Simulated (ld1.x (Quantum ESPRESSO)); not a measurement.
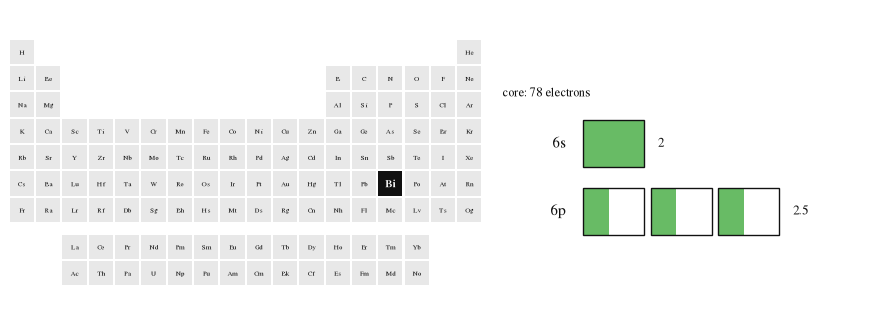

Left, the place of bismuth in the periodic table; right, the valence shells of the reference configuration: a box for each of the 2l + 1 orbitals, shaded by the share of the shell that is filled, with the electron count at the right.

# Pseudopotential generation for Bi (part 1 of 2)

- system: bismuth (Bi, Z = 83), core [Xe] 4f14 5d10, reference valence 6s2 6p2.5 (an ion of charge +0.5), valence charge 5.
- method: TM potential, PBE, scalar-relativistic, made with ld1.x (Quantum ESPRESSO) 7.5

## Input file
```
 &input
   title='Bi', zed=83., rel=1, dft='PBE', iswitch=3,
   config='[Xe] 4f14 5d10 6s2 6p2.5 6d-2',
   nld=3, rlderiv=2.65, eminld=-3.0, emaxld=5.0, deld=0.02
 /
 &inputp
   pseudotype=2, tm=.true., lloc=0,
   nlcc=.true., rcore=1.65,
   file_pseudopw='Bi.UPF', file_wfcaegen='ae.wfc', file_wfcncgen='nc.wfc', file_beta='beta', file_chi='chi'
 /
3
6P  2  1   2.50   0.00  2.45  2.45  0.0
6D  3  2  -2.00   5.50  1.90  1.90  0.0
6S  1  0   2.00   0.00  1.70  1.70  0.0
 &test
   configts(1)='6s2 6p2.5'
 /
```

## Input of the test run
```
 &input
   title='Bi', zed=83., rel=1, dft='PBE', iswitch=2,
   config='[Xe] 4f14 5d10 6s2 6p2.5 6d-2'
 /
 &test
   file_pseudo='Bi.UPF', nconf=8,
   configts(1)='6s2 6p2.5',
   configts(2)='6s2 6p3',
   configts(3)='6s2 6p2',
   configts(4)='6s2 6p1',
   configts(5)='6s2 6p3.3',
   configts(6)='6s0 6p5',
   configts(7)='6s1 6p4',
   configts(8)='6s1 6p3'
 /
```

Run as:
```bash
ld1.x < Bi.in > Bi.out
```

## Log
```
     Program LD1 v.7.5
     --------------------------- All-electron run ----------------------------

     Bi
     scalar relativistic calculation

     atomic number is 83.00
     dft =PBE   lsd =0 sic =0 latt =0  beta=0.20 tr2=1.0E-14
     Exchange-correlation= PBE
                           (   1   4   3   4   0   0   0)
     mesh =1283 r(mesh) = 100.09897 a.u. xmin = -7.00 dx = 0.01250
     1 Ry =  13.60569312 eV, c = 137.03599908

     n l     nl                  e(Ry)          e(Ha)          e(eV)
     1 0     1S 1( 2.00)     -6665.7943     -3332.8971    -90692.7514
     2 0     2S 1( 2.00)     -1197.8747      -598.9374    -16297.9162
     2 1     2P 1( 6.00)     -1024.4492      -512.2246    -13938.3418
     3 0     3S 1( 2.00)      -289.3703      -144.6852     -3937.0838
     3 1     3P 1( 6.00)      -239.8383      -119.9191     -3263.1658
     4 0     4S 1( 2.00)       -66.6408       -33.3204      -906.6948
     4 1     4P 1( 6.00)       -50.4166       -25.2083      -685.9523
     3 2     3D 1(10.00)      -190.1698       -95.0849     -2587.3913
     5 0     5S 1( 2.00)       -11.8828        -5.9414      -161.6740
     5 1     5P 1( 6.00)        -7.3309        -3.6655       -99.7425
     4 2     4D 1(10.00)       -31.8947       -15.9474      -433.9500
     4 3     4F 1(14.00)       -11.5012        -5.7506      -156.4823
     5 2     5D 1(10.00)        -2.2751        -1.1376       -30.9549
     6 0     6S 1( 2.00)        -1.3338        -0.6669       -18.1471
     6 1     6P 1( 2.50)        -0.5786        -0.2893        -7.8724

     final scf error:  9.6E-15 reached in  23 iterations

     Etot =  -43061.323869 Ry,  -21530.661935 Ha, -585879.158033 eV

     Ekin =   48864.421952 Ry,   24432.210976 Ha,  664834.329707 eV
     Encl = -107638.076013 Ry,  -53819.038006 Ha,-1464490.630581 eV
     Eh   =   16501.220726 Ry,    8250.610363 Ha,  224510.545353 eV
     Exc  =    -788.890534 Ry,    -394.445267 Ha,  -10733.402512 eV

     normalization and overlap integrals

     s(1S/1S) =  1.000000  <r> =   0.0158  <r2> =    0.0003  r(max) =   0.0096
     s(2S/2S) =  1.000000  <r> =   0.0665  <r2> =    0.0052  r(max) =   0.0561
     s(2P/2P) =  1.000000  <r> =   0.0605  <r2> =    0.0045  r(max) =   0.0471
     s(3S/3S) =  1.000000  <r> =   0.1716  <r2> =    0.0337  r(max) =   0.1582
     s(3P/3P) =  1.000000  <r> =   0.1737  <r2> =    0.0350  r(max) =   0.1582
     s(4S/4S) =  1.000000  <r> =   0.3770  <r2> =    0.1603  r(max) =   0.3565
     s(4P/4P) =  1.000000  <r> =   0.4026  <r2> =    0.1841  r(max) =   0.3748
     s(3D/3D) =  1.000000  <r> =   0.1575  <r2> =    0.0290  r(max) =   0.1295
     s(5S/5S) =  1.000000  <r> =   0.8309  <r2> =    0.7730  r(max) =   0.7739
     s(5P/5P) =  1.000000  <r> =   0.9481  <r2> =    1.0129  r(max) =   0.8553
     s(4D/4D) =  1.000000  <r> =   0.4225  <r2> =    0.2059  r(max) =   0.3795
     s(4F/4F) =  1.000000  <r> =   0.4410  <r2> =    0.2321  r(max) =   0.3434
     s(5D/5D) =  1.000000  <r> =   1.2332  <r2> =    1.7607  r(max) =   1.0316
     s(6S/6S) =  1.000000  <r> =   2.1485  <r2> =    5.2147  r(max) =   1.8564
     s(6P/6P) =  1.000000  <r> =   2.9163  <r2> =    9.7559  r(max) =   2.4137

     ------------------------ End of All-electron run ------------------------

     --------------------- Generating NC pseudopotential ---------------------

      Generating local pot.: lloc=0, matching radius rcloc =   1.7000

      Computing core charge for nlcc:

       r > 1.66 : true rho core
       r < 1.66 : rho core = a sin(br)/r    a=   6.54  b=   1.61

      Integrated core pseudo-charge :   8.99

      Wfc   6P  rcut= 2.475  Using Troullier-Martins method

      Wfc   6D  rcut= 1.880  Using Troullier-Martins method

     ------------------- End of pseudopotential generation -------------------

     --------------------------- All-electron run ----------------------------

     Bi
     scalar relativistic calculation

     atomic number is 83.00
     dft =PBE   lsd =0 sic =0 latt =0  beta=0.20 tr2=1.0E-14
     Exchange-correlation= PBE
                           (   1   4   3   4   0   0   0)
     mesh =1283 r(mesh) = 100.09897 a.u. xmin = -7.00 dx = 0.01250
     1 Ry =  13.60569312 eV, c = 137.03599908

     n l     nl                  e(Ry)          e(Ha)          e(eV)
     1 0     1S 1( 2.00)     -6665.7943     -3332.8971    -90692.7514
     2 0     2S 1( 2.00)     -1197.8747      -598.9374    -16297.9162
     2 1     2P 1( 6.00)     -1024.4492      -512.2246    -13938.3418
     3 0     3S 1( 2.00)      -289.3703      -144.6852     -3937.0838
     3 1     3P 1( 6.00)      -239.8383      -119.9191     -3263.1658
     4 0     4S 1( 2.00)       -66.6408       -33.3204      -906.6948
     4 1     4P 1( 6.00)       -50.4166       -25.2083      -685.9523
     3 2     3D 1(10.00)      -190.1698       -95.0849     -2587.3913
     5 0     5S 1( 2.00)       -11.8828        -5.9414      -161.6740
     5 1     5P 1( 6.00)        -7.3309        -3.6655       -99.7425
     4 2     4D 1(10.00)       -31.8947       -15.9474      -433.9500
     4 3     4F 1(14.00)       -11.5012        -5.7506      -156.4823
     5 2     5D 1(10.00)        -2.2751        -1.1376       -30.9549
     6 0     6S 1( 2.00)        -1.3338        -0.6669       -18.1471
     6 1     6P 1( 2.50)        -0.5786        -0.2893        -7.8724

     final scf error:  9.6E-15 reached in  23 iterations

     Etot =  -43061.323869 Ry,  -21530.661935 Ha, -585879.158033 eV

     Ekin =   48864.421952 Ry,   24432.210976 Ha,  664834.329707 eV
     Encl = -107638.076013 Ry,  -53819.038006 Ha,-1464490.630581 eV
     Eh   =   16501.220726 Ry,    8250.610363 Ha,  224510.545353 eV
     Exc  =    -788.890534 Ry,    -394.445267 Ha,  -10733.402512 eV

     normalization and overlap integrals

     s(1S/1S) =  1.000000  <r> =   0.0158  <r2> =    0.0003  r(max) =   0.0096
     s(2S/2S) =  1.000000  <r> =   0.0665  <r2> =    0.0052  r(max) =   0.0561
     s(2P/2P) =  1.000000  <r> =   0.0605  <r2> =    0.0045  r(max) =   0.0471
     s(3S/3S) =  1.000000  <r> =   0.1716  <r2> =    0.0337  r(max) =   0.1582
     s(3P/3P) =  1.000000  <r> =   0.1737  <r2> =    0.0350  r(max) =   0.1582
     s(4S/4S) =  1.000000  <r> =   0.3770  <r2> =    0.1603  r(max) =   0.3565
     s(4P/4P) =  1.000000  <r> =   0.4026  <r2> =    0.1841  r(max) =   0.3748
     s(3D/3D) =  1.000000  <r> =   0.1575  <r2> =    0.0290  r(max) =   0.1295
     s(5S/5S) =  1.000000  <r> =   0.8309  <r2> =    0.7730  r(max) =   0.7739
     s(5P/5P) =  1.000000  <r> =   0.9481  <r2> =    1.0129  r(max) =   0.8553
     s(4D/4D) =  1.000000  <r> =   0.4225  <r2> =    0.2059  r(max) =   0.3795
     s(4F/4F) =  1.000000  <r> =   0.4410  <r2> =    0.2321  r(max) =   0.3434
     s(5D/5D) =  1.000000  <r> =   1.2332  <r2> =    1.7607  r(max) =   1.0316
     s(6S/6S) =  1.000000  <r> =   2.1485  <r2> =    5.2147  r(max) =   1.8564
     s(6P/6P) =  1.000000  <r> =   2.9163  <r2> =    9.7559  r(max) =   2.4137

     ------------------------ End of All-electron run ------------------------

     Computing logarithmic derivative in   2.65098
     Computing logarithmic derivative in   2.65098
     Computing the partial wave expansion
       no projector for channel:   0
     R is outside the sphere for l=    1 j= 0.00
     R is outside the sphere for l=    2 j= 0.00

     ---------------------- Testing the pseudopotential ----------------------

     Bi
     scalar relativistic calculation

     atomic number is 83.00   valence charge is  5.00
     dft =PBE   lsd =0 sic =0 latt =0  beta=0.20 tr2=1.0E-14
     mesh =1283 r(mesh) = 100.09897 xmin = -7.00 dx = 0.01250

     n l     nl             e AE (Ry)        e PS (Ry)    De AE-PS (Ry)
     1 0     6S   1( 2.00)       -1.33379       -1.33379        0.00000
     2 1     6P   1( 2.50)       -0.57861       -0.57861        0.00000

     eps = 8.6E-17  iter =  9

     Etot =  -43061.323869 Ry,  -21530.661935 Ha, -585879.158033 eV
     Etotps =   -21.100023 Ry,     -10.550011 Ha,    -287.080432 eV

     Ekin =       2.976306 Ry,       1.488153 Ha,      40.494702 eV
     Encl =     -18.049148 Ry,      -9.024574 Ha,    -245.571176 eV
     Ehrt =       7.096929 Ry,       3.548465 Ha,      96.558641 eV
     Ecxc =     -13.525519 Ry,      -6.762759 Ha,    -184.024055 eV
     (Ecc =     -10.278816 Ry,      -5.139408 Ha,    -139.850418 eV)
     Epseu=       0.401410 Ry,       0.200705 Ha,       5.461456 eV

     ---------------------- End of pseudopotential test ----------------------
```

## Output of the test run (extracts)
```
     ---------------------- Testing the pseudopotential ----------------------

     Bi
     scalar relativistic calculation

     atomic number is 83.00   valence charge is  5.00
     dft =PBE   lsd =0 sic =0 latt =0  beta=0.20 tr2=1.0E-14
     mesh =1283 r(mesh) = 100.09897 xmin = -7.00 dx = 0.01250

     n l     nl             e AE (Ry)        e PS (Ry)    De AE-PS (Ry)
     1 0     6S   1( 2.00)       -1.33379       -1.33379        0.00000
     2 1     6P   1( 2.50)       -0.57861       -0.57861        0.00000

     eps = 1.4E-16  iter =  9

     Etot =  -43061.323869 Ry,  -21530.661935 Ha, -585879.158034 eV
     Etotps =   -21.100023 Ry,     -10.550011 Ha,    -287.080431 eV

     Ekin =       2.976306 Ry,       1.488153 Ha,      40.494703 eV
     Encl =     -18.049148 Ry,      -9.024574 Ha,    -245.571176 eV
     Ehrt =       7.096929 Ry,       3.548465 Ha,      96.558641 eV
     Ecxc =     -13.525519 Ry,      -6.762759 Ha,    -184.024055 eV
     (Ecc =     -10.278816 Ry,      -5.139408 Ha,    -139.850418 eV)
     Epseu=       0.401410 Ry,       0.200705 Ha,       5.461456 eV

     ---------------------- End of pseudopotential test ----------------------

     ---------------------- Testing the pseudopotential ----------------------

     Bi
     scalar relativistic calculation

     atomic number is 83.00   valence charge is  5.00
     dft =PBE   lsd =0 sic =0 latt =0  beta=0.20 tr2=1.0E-14
     mesh =1283 r(mesh) = 100.09897 xmin = -7.00 dx = 0.01250

     n l     nl             e AE (Ry)        e PS (Ry)    De AE-PS (Ry)
     1 0     6S   1( 2.00)       -1.06401       -1.06316       -0.00085
     2 1     6P   1( 3.00)       -0.33594       -0.33563       -0.00030

     eps = 2.9E-15  iter =  9

     Etot =  -43061.551493 Ry,  -21530.775746 Ha, -585882.255012 eV
     Etotps =   -21.327659 Ry,     -10.663829 Ha,    -290.177578 eV
     dEtot_ae =      -0.227624 Ry
     dEtot_ps =      -0.227636 Ry,   Delta E=       0.000012 Ry

     Ekin =       3.114083 Ry,       1.557041 Ha,      42.369252 eV
     Encl =     -19.499850 Ry,      -9.749925 Ha,    -265.308972 eV
     Ehrt =       8.366144 Ry,       4.183072 Ha,     113.827193 eV
     Ecxc =     -13.741252 Ry,      -6.870626 Ha,    -186.959260 eV
     (Ecc =     -10.278816 Ry,      -5.139408 Ha,    -139.850418 eV)
     Epseu=       0.433216 Ry,       0.216608 Ha,       5.894207 eV

     ---------------------- End of pseudopotential test ----------------------

     ---------------------- Testing the pseudopotential ----------------------

     Bi
     scalar relativistic calculation

     atomic number is 83.00   valence charge is  5.00
     dft =PBE   lsd =0 sic =0 latt =0  beta=0.20 tr2=1.0E-14
     mesh =1283 r(mesh) = 100.09897 xmin = -7.00 dx = 0.01250

     n l     nl             e AE (Ry)        e PS (Ry)    De AE-PS (Ry)
     1 0     6S   1( 2.00)       -1.62502       -1.62688        0.00186
     2 1     6P   1( 2.00)       -0.84073       -0.84172        0.00099

     eps = 1.8E-16  iter =  9

     Etot =  -43060.969920 Ry,  -21530.484960 Ha, -585874.342310 eV
     Etotps =   -20.745701 Ry,     -10.372850 Ha,    -282.259635 eV
     dEtot_ae =       0.353949 Ry
     dEtot_ps =       0.354322 Ry,   Delta E=      -0.000373 Ry

     Ekin =       2.783882 Ry,       1.391941 Ha,      37.876648 eV
     Encl =     -16.456427 Ry,      -8.228213 Ha,    -223.901093 eV
     Ehrt =       5.856091 Ry,       2.928045 Ha,      79.676171 eV
     Ecxc =     -13.283694 Ry,      -6.641847 Ha,    -180.733859 eV
     (Ecc =     -10.278816 Ry,      -5.139408 Ha,    -139.850418 eV)
     Epseu=       0.354447 Ry,       0.177224 Ha,       4.822498 eV

     ---------------------- End of pseudopotential test ----------------------

     ---------------------- Testing the pseudopotential ----------------------

     Bi
     scalar relativistic calculation

     atomic number is 83.00   valence charge is  5.00
     dft =PBE   lsd =0 sic =0 latt =0  beta=0.20 tr2=1.0E-14
     mesh =1283 r(mesh) = 100.09897 xmin = -7.00 dx = 0.01250

     n l     nl             e AE (Ry)        e PS (Ry)    De AE-PS (Ry)
     1 0     6S   1( 2.00)       -2.25679       -2.26643        0.00964  !
     2 1     6P   1( 1.00)       -1.41074       -1.41688        0.00614  !

     eps = 5.4E-15  iter = 11

     Etot =  -43059.849300 Ry,  -21529.924650 Ha, -585859.095501 eV
     Etotps =   -19.621390 Ry,      -9.810695 Ha,    -266.962614 eV
     dEtot_ae =       1.474569 Ry
     dEtot_ps =       1.478632 Ry,   Delta E=      -0.004063 Ry

     Ekin =       2.240002 Ry,       1.120001 Ha,      30.476785 eV
     Encl =     -12.929170 Ry,      -6.464585 Ha,    -175.910323 eV
     Ehrt =       3.595162 Ry,       1.797581 Ha,      48.914669 eV
     Ecxc =     -12.739232 Ry,      -6.369616 Ha,    -173.326082 eV
     (Ecc =     -10.278816 Ry,      -5.139408 Ha,    -139.850418 eV)
     Epseu=       0.211848 Ry,       0.105924 Ha,       2.882336 eV

     ---------------------- End of pseudopotential test ----------------------
```

(Continued in part 2.) Outcome of the run: generated.

The calculation behind this needed 1.9 s on one thread (processor not recorded).
